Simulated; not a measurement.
# Tl chain started as a strip of triangles: one chain at several levels of theory, part 2 of 4

How many channels does the Tl chain started as a strip of triangles carry, and how sure is the answer?

DFT PBE, plane waves, PAW; relaxation of a chain's period (the session's first sound run).

So far. Step 2 (Relaxation of atoms and period, level PBE, cutoff 420 …): The cell's length comes to 3.057 Å with no moment.

## (3) The wire at its relaxed period, level PBE, cutoff 420 eV

This step: DFT PBE, plane waves, PAW; channels and complex bands of a perfect chain.

At the relaxed period the Bloch states of the perfect chain are found at each energy: those that move forward count the open channels, and those that decay describe how a disturbance dies away inside the wire itself. An energy step of 0.035 eV is under the 0.039 eV that the program asks for its thermal average at 300 K.

input.yaml

```yaml
crystal:
  lattice:
    - [9.0, 0.0, 0.0]
    - [0.0, 7.5, 0.0]
    - [0.0, 0.0, 3.0572160622]
  atoms:
    - { symbol: Tl, position: [0.324278319, 0.5, 0.0] }
    - { symbol: Tl, position: [0.675721681, 0.5, 0.5] }
kpoints:
  mp_grid: { grid: [1, 1, 27] }
  band_path: { path: ["Γ", Z], npoints: 60 }
scf:
  occupations: { method: fermi_dirac, width: 0.05 }
hamiltonian:
  xc: pbe
output:
  transmission:
    e_range: [-2, 2]
    de: 0.035
    kmesh: [1, 1]
    reduced_basis: true
    leads: [[0, 0]]
  dos: { projected: true, e_range: [-6, 4] }
  write_potential: true
  write_density: true
  volumetric_format: npy
  elf: true
```

On the command line:

```bash
> dft run input.yaml --threads 4 --pin off --max-ram 8192MiB --backend cpu --events-out ev --progress --plain --runs-dir out
```

Numbers of over 12 decimals in the logs are rounded to 6 here.

Output:

```text
[...]
Crystal: 2 atoms, lattice volume = 206.362 Å³
Basis set: ecut = 420 eV, 4017 PW (Γ)
Bands: 17, of which v1, the nominal top of the filled ones, is band 13 counted from 1 (12 counted from 0)
Symmetry: 8 space group operations
[...]
k-points: 14 of 27
[...]
SCF iter   1: F=—  HF=-22887.249405 eV  |F-HF|=—  |Δ(HF+E_count)|=         —  Δρ=1.58e-3  dr2=1.19e-2  ethr=1.77e-3  ⟨swp⟩=6.0  Hψ=1219  notcnv=0
[...]
SCF iter   6: F=-22887.249449 eV  HF=-22887.249449 eV  |F-HF|=4.15e-9  |Δ(HF+E_count)|=   1.14e-8  Δρ=6.17e-6  dr2=8.96e-8  ethr=3.85e-10  ⟨swp⟩=1.2  Hψ=753  notcnv=0
SCF 1 converged in 6 iterations: F = -22887.249449 eV  dr2 = 8.96e-8
[...]
NSCF: frozen V_eff on 61 k-points
transmission: 4 of 24 steps passed
transmission: 8 of 24 steps passed
[...]
transmission: 24 of 24 steps passed
WARN: The output density's exchange-correlation potential varies sharply where the density is thin. Do not read a vacuum level from v_tot or v_xc, or from such a field of the output density. On a cell that repeats whose density bears no net charge and no dipole along the vacuum's axis use v_es (v_loc + v_h of the components); under efield.dipole_correction with no amplitude use v_es + v_field, which holds any externa [...]
SCF converged after 6 iterations
Free energy (F): -22887.249449 eV
[...]
Internal energy: -22887.235095 eV  (E = F + TS)
E sigma→0 (E₀):  -22887.242272 eV
Entropy (-TS):   -0.014354 eV (-7.177 meV/atom)
Fermi energy:    0.347081 eV
[...]
--- Band table (eV; the first three rows and the last of 14) ---
  k-point 0: bands = [... 9 lower, -10.8901, -7.5618, -6.0682, -0.4901, -0.0300, 1.4163, 2.9831, 3.7129]
  k-point 1: bands = [... 9 lower, -10.8977, -7.5407, -6.0489, -0.4613, -0.0026, 1.4436, 3.0044, 3.7351]
  k-point 2: bands = [... 9 lower, -10.9199, -7.4768, -5.9906, -0.3752, 0.0792, 1.5249, 3.0681, 3.8005]
  k-point 13: bands = [... 9 lower, -10.7472, -3.6020, -3.2571, -0.5683, -0.2288, 3.6130, 3.6982, 3.8814]
--- Transmission ---
  basis      : 595 plane waves across, 4 finite elements along
  points     : 1, standing for a mesh of 1 x 1
  filling    : by the input's occupations and mesh, since the crystals that have channels conduct as metals do. If one of these is a semiconductor, that mesh has misplaced its level
  energies   : 115 from -2.000000 to 1.990000 eV about the Fermi level, 0.035000 eV apart; the leads are filled to 0.000000 eV, and channels, transmission and decay are at -0.005000 eV
  crystal 0  : Tl2, at the sites [0, 0], period 3.0572 Å: whole cells are its period
    offset         : up to 0.0000 Å between an atom of the period and one for which it stands
    filled         : 7.7 meV over the level at which it is neutral
    channels       : 4.000000e0 a spin
    conductance    : 4.5915e14 S/m² at 300 K; may be off by some 0.0 % by where its bands' edges are placed, 0.0 % from the distance to neutral
```

Wall time 69 s (4 threads of AMD EPYC 7R43, shared host); peak memory 0.73 GiB; 2.4 min of CPU time.

The column dr2 measures how far the density is from self-consistency, as an energy; F and HF (Harris–Foulkes) agree once it is small.

Numbers from this step:

```yaml
energy_at_zero_smearing: -22887.2423 eV
channels_at_the_energy_nearest_the_fermi_level_one_spin: 4
conductance_of_the_lead_as_this_run_defines_it: 4.000 G₀
band_gap: 0 eV
```

The open channels of the lead, one spin by energy, zero at the Fermi level:

| energy (eV) | open channels of the lead, one spin |
| --- | --- |
| -0.9850 | 0 |
| -0.7400 | 3 |
| -0.4950 | 3 |
| -0.2500 | 4 |
| -0.0050 | 4 |
| 0.2400 | 4 |
| 0.4850 | 4 |
| 0.7650 | 4 |
| 1.0100 | 4 |
| 1.2550 | 5 |
| 1.5000 | 3 |
| 1.7450 | 3 |

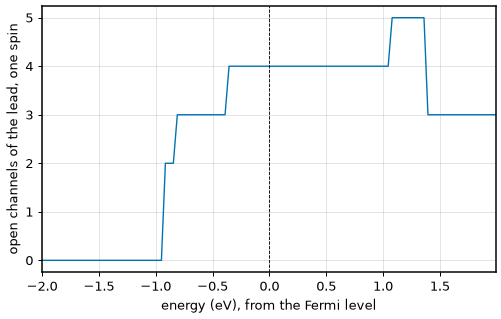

Open channels of the lead, one spin against energy.

The slowest values at each energy, most degenerate partners merged, listed up to 1.5 1/Å. Im kz of the slowest decaying states against energy, zero at the Fermi level:

| energy (eV) | decay 1 (Å⁻¹) | decay 2 (Å⁻¹) | decay 3 (Å⁻¹) | decay 4 (Å⁻¹) |
| --- | --- | --- | --- | --- |
| -2.000 | 0.126 | 0.468 | 0.560 | 0.733 |
| -1.510 | 0.104 | 0.361 | 0.474 | 0.683 |
| -0.985 | 0.0340 | 0.172 | 0.353 | 0.620 |
| -0.495 | 0.157 | 0.549 | 0.837 | 0.926 |
| -0.005 | 0.462 | 0.797 | 0.850 | 1.04 |
| 0.485 | 0.346 | 0.750 | 0.767 | 0.985 |
| 1.010 | 0.112 | 0.666 | 0.693 | 0.921 |
| 1.500 | 0.0340 | 0.557 | 0.629 | 0.856 |

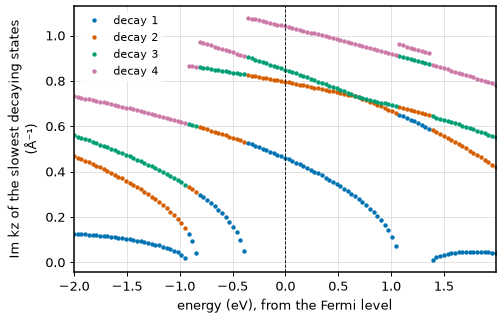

Im kz of the slowest decaying states, plotted against energy.

Electronic bands along the path, in eV, zero at the Fermi level:

| point | band 11 | band 12 | band 13 | band 14 | band 15 | band 16 | band 17 |
| --- | --- | --- | --- | --- | --- | --- | --- |
| Γ | -7.91 | -6.42 | -0.84 | -0.38 | 1.07 | 2.64 | 3.37 |
| Z | -3.74 | -3.74 | -0.79 | -0.79 | 3.42 | 3.42 | 3.61 |

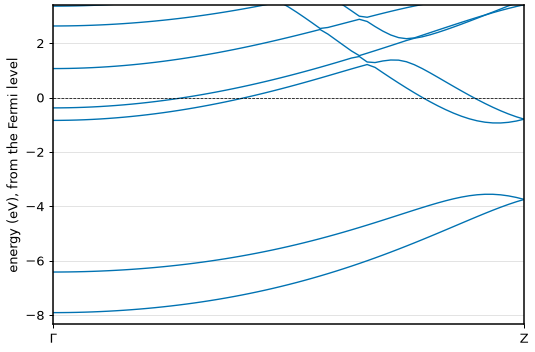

Electronic bands along the path.

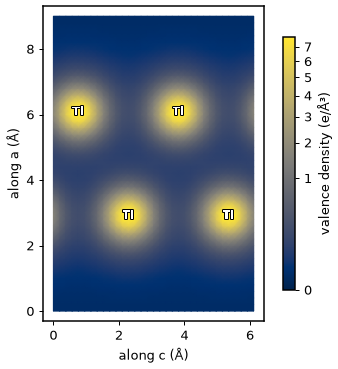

Valence density in the ca plane at fractional y = 0.500, with atoms of Tl within 0.2 Å of it. It is the smooth field of the valence electrons, not physical close to the nuclei. The map starts off the cell's origin, so that atoms lie inside it. The colour scale is stretched toward low values.

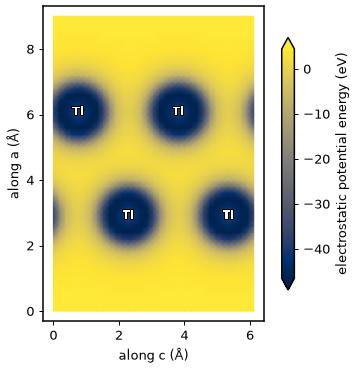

Electrostatic potential energy in the ca plane at fractional y = 0.500, with atoms of Tl within 0.2 Å of it. With pseudopotentials it is smooth inside the atoms' cores, unlike the true potential. The map starts off the cell's origin, so that atoms lie inside it.

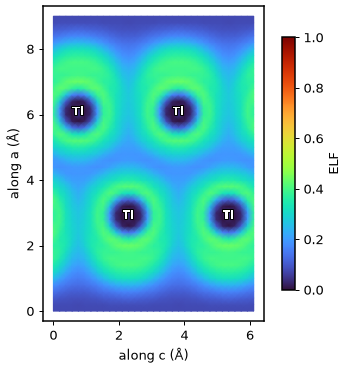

ELF in the ca plane at fractional y = 0.500, with atoms of Tl within 0.2 Å of it. It is the smooth field of the valence electrons, not physical close to the nuclei. The map starts off the cell's origin, so that atoms lie inside it.

By hand: the program gives 4.5915 × 10^14 S/m² over the cell's cross-section of 67.50 Å² = 6.750 × 10^-19 m², so one cell conducts 3.099 × 10^-4 S. Divided by G0 = 2e²/h = 7.748 × 10^-5 S this is 4.00 G0, a resistance of 3.23 kΩ.

At the computed energy nearest the Fermi level there are 4 channels a spin, and the thermal average gives 4.00 G₀.

## (4) The relaxed wire, cutoff 500 eV

This step: DFT r2SCAN, plane waves, PAW; relaxation of a chain's period.

The relaxation is repeated under another functional. r2SCAN also reads the kinetic-energy density; it often gives larger moments and wider gaps than PBE, at a higher cost. Against the first PBE run of this kind, the cutoff is 500 eV against 420.

input.yaml

```yaml
crystal:
  lattice:
    - [9.0, 0.0, 0.0]
    - [0.0, 7.5, 0.0]
    - [0.0, 0.0, 2.83765]
  atoms:
    - { symbol: Tl, position: [0.365311111, 0.5, 0.0], spin: 0.5 }
    - { symbol: Tl, position: [0.634688889, 0.5, 0.5], spin: 0.5 }
magnetization:
  spin_polarized: true
kpoints:
  mp_grid: { grid: [1, 1, 29] }
scf:
  occupations: { method: fermi_dirac, width: 0.05 }
hamiltonian:
  xc: r2scan
relax:
  cell: { fix: [a, b, alpha, beta, gamma] }
  max_steps: 60
```

Output:

```text
[...]
Crystal: 2 atoms, lattice volume = 191.541 Å³
Basis set: ecut = 500 eV, 4877 PW (Γ), exchange–correlation on 288×240×96 points (64 copies of the dense FFT grid, shifted against one another)
Bands: 18, of which v1, the nominal top of the filled ones, is band 13 counted from 1 (12 counted from 0)
Symmetry: 8 space group operations
[...]
0.000000       0.000000       0.000407
  P = ⅓ Tr σ = -0.2228 GPa (-2.228 kbar)
--- Relaxed structure (6 steps of the walk, 6 accepted, 1 SCFs on fresh bases) ---
[...]
cell:  # Å, volume = 201.1866 Å³
    - [9.0, 0.0, 0.0]
    - [0.0, 7.5, 0.0]
    - [0.0, 0.0, 2.980543]
  atoms:
    - { symbol: Tl, position: [0.330649, 0.5, 0.0] }
    - { symbol: Tl, position: [0.669351, 0.5, 0.500000] }
[key lines of the parts left out:]
SCF converged after 8 iterations
Magnetization: 0.0000 μB (13.0000 up, 13.0000 down)
Free energy (F): -22915.875057 eV
Fermi energy:    0.320837 eV
```

The job ended after 97 s (4 threads; peak memory 1 GiB; 4 min of CPU time).

Relaxation path:

| step | energy less that of the first step (eV) | largest force component (eV/Å) | pressure (GPa) | volume (Å³) |
| --- | --- | --- | --- | --- |
| 1 | 0.0000 | 2.3850 | 2.94 | 191.54 |
| 2 | -0.5644 | 0.4836 | 0.83 | 194.52 |
| 3 | -0.6217 | 0.2309 | 0.28 | 197.56 |
| 4 | -0.6442 | 0.0213 | -0.20 | 200.56 |
| 5 | -0.6446 | 0.0089 | -0.23 | 201.43 |
| 6 | -0.6446 | 0.0010 | -0.22 | 201.19 |
| 7* | -0.6448 | 0.0009 | -0.22 | 201.19 |

Relaxation steps marked * repeat the geometry before them on a plane-wave basis chosen anew for their cell, so energy and pressure can jump there.

Forces are held to the 8 operations that the run works with; a distortion that breaks them can't arise in this run.

| cell as run | before | after | change |
| --- | --- | --- | --- |
| c (Å) | 2.838 | 2.981 | +5.0 % |

The atoms that moved most (Å, along periodic axes as changes of fractional coordinates times the final cell, across vacuum about the mean position):

| atom | dx | dy | dz | length |
| --- | --- | --- | --- | --- |
| Tl1 | -0.312 | 0.000 | 0.000 | 0.312 |
| Tl2 | 0.312 | 0.000 | 0.000 | 0.312 |

Final coordinates:

```cif
data_structure
_symmetry_space_group_name_H-M 'P 1'
_symmetry_Int_Tables_number 1
_cell_length_a 9.0000
_cell_length_b 7.5000
_cell_length_c 2.9805
_cell_angle_alpha 90.000
_cell_angle_beta 90.000
_cell_angle_gamma 90.000
_cell_volume 201.19
loop_
_atom_site_label
_atom_site_type_symbol
_atom_site_fract_x
_atom_site_fract_y
_atom_site_fract_z
_atom_site_occupancy
Tl1 Tl 0.33065 0.50000 0.00000 1
Tl2 Tl 0.66935 0.50000 0.50000 1
```

The cell's length comes to 2.981 Å, -2.5 % against the first run, with no moment.

## (5) The perfect wire, level r2SCAN, cutoff 500 eV

This step: DFT r2SCAN, plane waves, PAW; channels and complex bands of a perfect chain.

The channels are counted again under r2SCAN, at the period that it gave. Its window is narrower, to save time.

input.yaml

```yaml
crystal:
  lattice:
    - [9.0, 0.0, 0.0]
    - [0.0, 7.5, 0.0]
    - [0.0, 0.0, 2.9805426552]
  atoms:
    - { symbol: Tl, position: [0.330648865, 0.5, 0.0] }
    - { symbol: Tl, position: [0.669351135, 0.5, 0.5] }
kpoints:
  mp_grid: { grid: [1, 1, 27] }
  band_path: { path: ["Γ", Z], npoints: 60 }
scf:
  occupations: { method: fermi_dirac, width: 0.05 }
hamiltonian:
  xc: r2scan
output:
  transmission:
    e_range: [-0.7, 0.7]
    de: 0.035
    kmesh: [1, 1]
    reduced_basis: true
    leads: [[0, 0]]
  dos: { projected: true, e_range: [-6, 4] }
```

Output:

```text
[...]
Crystal: 2 atoms, lattice volume = 201.187 Å³
Basis set: ecut = 500 eV, 5149 PW (Γ), exchange–correlation on 288×240×96 points (64 copies of the dense FFT grid, shifted against one another)
Bands: 17, of which v1, the nominal top of the filled ones, is band 13 counted from 1 (12 counted from 0)
Symmetry: 8 space group operations
[...]
k-points: 14 of 27
[...]
k-point 13: bands = [... 9 lower, -11.2219, -3.6301, -3.1520, -0.7073, -0.2372, 3.9163, 4.0966, 4.2313]
--- Transmission ---
  basis      : 711 plane waves across, 5 finite elements along
  points     : 1, standing for a mesh of 1 x 1
[...]
crystal 0  : Tl2, at the sites [0, 0], period 2.9805 Å: whole cells are its period
[...]
filled         : 3.8 meV over the level at which it is neutral
    channels       : 4.000000e0 a spin
[...]
[key lines of the parts left out:]
SCF converged after 7 iterations
Free energy (F): -22915.878308 eV
Fermi energy:    0.302956 eV
```

Wall time 49 s (4 threads); peak memory 1.1 GiB; 2.1 min of CPU time.

Table of open channels of the lead, one spin by energy, zero at the Fermi level:

| energy (eV) | open channels of the lead, one spin |
| --- | --- |
| -0.700 | 3 |
| -0.595 | 3 |
| -0.490 | 4 |
| -0.385 | 4 |
| -0.315 | 4 |
| -0.210 | 4 |
| -0.105 | 4 |
| 0.000 | 4 |
| 0.105 | 4 |
| 0.210 | 4 |
| 0.315 | 4 |
| 0.385 | 4 |
| 0.490 | 4 |
| 0.595 | 4 |
| 0.700 | 4 |

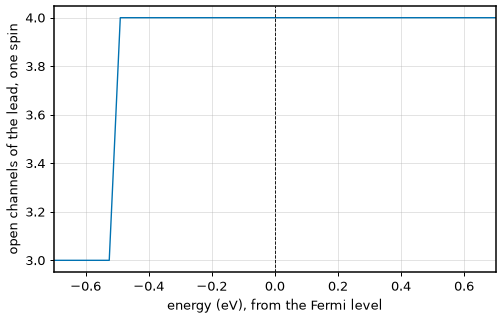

Open channels of the lead, one spin against energy.

At the computed energy nearest the Fermi level there are 4 channels a spin, and the thermal average gives 4.00 G₀.

## (6) Relaxation of atoms and period

This step: DFT LDA, plane waves, PAW; relaxation of a chain's period.

The relaxation is repeated under another functional. LDA has no gradient terms and tends to overbind, so it marks the short end of the likely bond lengths.

input.yaml

```yaml
crystal:
  lattice:
    - [9.0, 0.0, 0.0]
    - [0.0, 7.5, 0.0]
    - [0.0, 0.0, 2.83765]
  atoms:
    - { symbol: Tl, position: [0.365311111, 0.5, 0.0], spin: 0.5 }
    - { symbol: Tl, position: [0.634688889, 0.5, 0.5], spin: 0.5 }
magnetization:
  spin_polarized: true
kpoints:
  mp_grid: { grid: [1, 1, 29] }
scf:
  occupations: { method: fermi_dirac, width: 0.05 }
hamiltonian:
  xc: lda
relax:
  cell: { fix: [a, b, alpha, beta, gamma] }
  max_steps: 60
```

Output:

```text
[...]
Crystal: 2 atoms, lattice volume = 191.541 Å³
Basis set: ecut = 420 eV, 3755 PW (Γ)
Bands: 18, of which v1, the nominal top of the filled ones, is band 13 counted from 1 (12 counted from 0)
Symmetry: 8 space group operations
[...]
k-points: 15 of 29
[...]
Starting moments: Σ|m| = 1 μB on 2 of 2 sites
[...]
0.000000       0.000000       0.018559
  P = ⅓ Tr σ = -0.1853 GPa (-1.853 kbar)
--- Relaxed structure (4 steps of the walk, 4 accepted, 1 SCFs on fresh bases) ---
[...]
cell:  # Å, volume = 195.9200 Å³
    - [9.0, 0.0, 0.0]
    - [0.0, 7.5, 0.0]
    - [0.0, 0.0, 2.902518]
  atoms:
    - { symbol: Tl, position: [0.337565, 0.5, 0.0] }
    - { symbol: Tl, position: [0.662435, 0.5, 0.500000] }
[key lines of the parts left out:]
SCF converged after 5 iterations
Magnetization: -0.0000 μB (13.0000 up, 13.0000 down)
Free energy (F): -22291.613112 eV
Fermi energy:    0.102381 eV
```

It took 12 s on 4 threads; peak memory 0.52 GiB.

Relaxation path:

| step | energy less that of the first step (eV) | largest force component (eV/Å) | pressure (GPa) | volume (Å³) |
| --- | --- | --- | --- | --- |
| 1 | 0.0000 | 1.9777 | 2.25 | 191.54 |
| 2 | -0.4138 | 0.2496 | 0.25 | 194.10 |
| 3 | -0.4260 | 0.1112 | 0.02 | 195.02 |
| 4 | -0.4297 | 0.0058 | -0.18 | 195.92 |
| 5* | -0.4300 | 0.0059 | -0.19 | 195.92 |

Relaxation steps marked * repeat the geometry before them on a plane-wave basis chosen anew for their cell, so energy and pressure can jump there.

Forces are held to the 8 operations that the run works with; a distortion that breaks them can't arise in this run.

| cell as run | before | after | change |
| --- | --- | --- | --- |
| c (Å) | 2.838 | 2.903 | +2.3 % |

The atoms that moved most (Å, along periodic axes as changes of fractional coordinates times the final cell, across vacuum about the mean position):

| atom | dx | dy | dz | length |
| --- | --- | --- | --- | --- |
| Tl1 | -0.250 | 0.000 | 0.000 | 0.250 |
| Tl2 | 0.250 | 0.000 | 0.000 | 0.250 |

The relaxed structure:

```cif
data_structure
_symmetry_space_group_name_H-M 'P 1'
_symmetry_Int_Tables_number 1
_cell_length_a 9.0000
_cell_length_b 7.5000
_cell_length_c 2.9025
_cell_angle_alpha 90.000
_cell_angle_beta 90.000
_cell_angle_gamma 90.000
_cell_volume 195.92
loop_
_atom_site_label
_atom_site_type_symbol
_atom_site_fract_x
_atom_site_fract_y
_atom_site_fract_z
_atom_site_occupancy
Tl1 Tl 0.33756 0.50000 0.00000 1
Tl2 Tl 0.66244 0.50000 0.50000 1
```

The cell's length comes to 2.903 Å, -5.1 % against the first run, with no moment.

## (7) Bands of the perfect wire, level LDA, cutoff 420 eV

This step: DFT LDA, plane waves, PAW; channels and complex bands of a perfect chain.

The channels are counted again under LDA, at the period that it gave.

input.yaml

```yaml
crystal:
  lattice:
    - [9.0, 0.0, 0.0]
    - [0.0, 7.5, 0.0]
    - [0.0, 0.0, 2.9025183472]
  atoms:
    - { symbol: Tl, position: [0.33756485, 0.5, 0.0] }
    - { symbol: Tl, position: [0.66243515, 0.5, 0.5] }
kpoints:
  mp_grid: { grid: [1, 1, 28] }
  band_path: { path: ["Γ", Z], npoints: 60 }
scf:
  occupations: { method: fermi_dirac, width: 0.05 }
hamiltonian:
  xc: lda
output:
  transmission:
    e_range: [-2, 2]
    de: 0.035
    kmesh: [1, 1]
    reduced_basis: true
    leads: [[0, 0]]
  dos: { projected: true, e_range: [-6, 4] }
```

Output:

```text
[...]
Crystal: 2 atoms, lattice volume = 195.920 Å³
Basis set: ecut = 420 eV, 3823 PW (Γ)
Bands: 17, of which v1, the nominal top of the filled ones, is band 13 counted from 1 (12 counted from 0)
Symmetry: 8 space group operations
[...]
k-points: 15 of 28
[...]
k-point 14: bands = [... 9 lower, -10.7489, -3.2976, -3.2976, -0.6717, -0.6717, 3.8692, 3.8692, 4.2898]
--- Transmission ---
  basis      : 595 plane waves across, 4 finite elements along
  points     : 1, standing for a mesh of 1 x 1
[...]
crystal 0  : Tl2, at the sites [0, 0], period 2.9025 Å: whole cells are its period
[...]
filled         : 11.3 meV over the level at which it is neutral
    channels       : 4.000000e0 a spin
[...]
[key lines of the parts left out:]
SCF converged after 6 iterations
Free energy (F): -22291.598995 eV
Fermi energy:    0.084605 eV
```

Wall time 33 s (4 threads); peak memory 0.74 GiB.

The open channels of the lead, one spin by energy, zero at the Fermi level:

| energy (eV) | open channels of the lead, one spin |
| --- | --- |
| -1.510 | 0 |
| -0.985 | 2 |
| -0.495 | 4 |
| -0.005 | 4 |
| 0.485 | 4 |
| 1.010 | 4 |
| 1.500 | 5 |

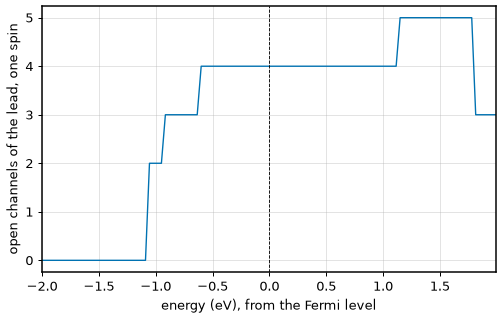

Open channels of the lead, one spin, plotted against energy.

At the computed energy nearest the Fermi level there are 4 channels a spin, and the thermal average gives 4.00 G₀.

[end of part 2 of 4]

[Logs are printed without paths, hosts, clocks, repeated set-up lines and the standing remarks that a program may print on its own settings, such as how far it seeks lower states.]

[Hosts, paths, dates, database ids (printed as entryN), source tags and the programs' standing remarks are cut or masked in the printed files.]
